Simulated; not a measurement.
System: CmSb, space group Cmcm, 8 atoms in the cell, hBN type.

```cif
data_structure
_symmetry_space_group_name_H-M 'Cmcm'
_symmetry_Int_Tables_number 63
_cell_length_a 5.2137
_cell_length_b 9.0677
_cell_length_c 12.2313
_cell_angle_alpha 90.000
_cell_angle_beta 90.000
_cell_angle_gamma 90.000
_cell_volume 578.24
loop_
_atom_site_label
_atom_site_type_symbol
_atom_site_symmetry_multiplicity
_atom_site_Wyckoff_symbol
_atom_site_fract_x
_atom_site_fract_y
_atom_site_fract_z
_atom_site_occupancy
Cm1 Cm 4 c 0.00000 0.33403 0.25000 1
Sb1 Sb 4 c 0.00000 0.33372 0.75000 1
```

DFT PBE+U, scalar-relativistic, plane waves, PAW, Ueff = 4 eV on Cm f, spin-polarised, 6×3×2 k mesh, 420 eV cutoff.

What does the calculation give for the electronic structure? The path is Γ–Y–C0|Σ0–Γ–Z–A0|E0–T–Y|Γ–S–R–Z–T.

A semiconductor. The gap along this path is 0.63 eV and direct: both edges lie at Γ. The top valence level at Γ is a single band, not degenerate (spin aside). The next level lies only 0.15 eV lower. The top valence band spans 0.4 eV and the lowest conduction band 0.7 eV. The direct gaps are 1.23 eV at Z, 1.23 eV at T and 1.40 eV at R.

The run may have settled in a state above the lowest, so this need not be the ground state. The structure was built from a prototype or by substitution, so it need not be a known phase. Spin-orbit coupling is left out, which matters for Cm and Sb.

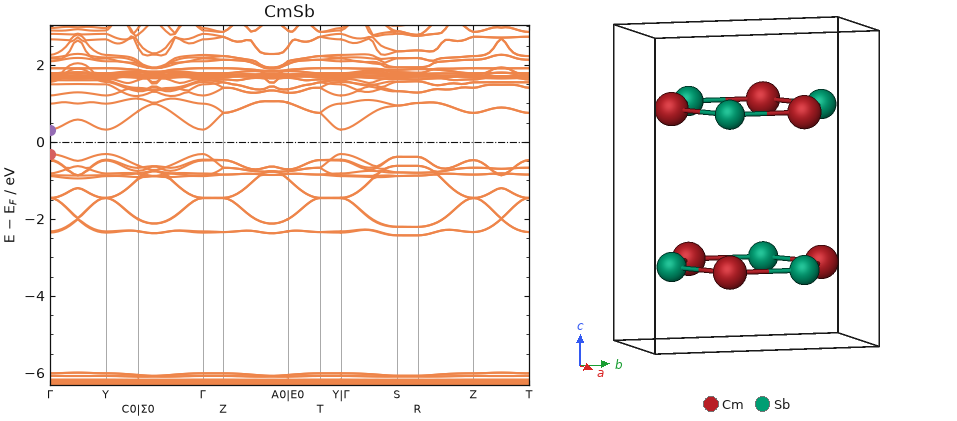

Band structure, beside the structure. Energies are counted from the Fermi level.

The run behind this (8 atoms in its input, 3 SCF iterations) took 5.2 min of wall time on 2 threads (processor not recorded). The program was a development build.
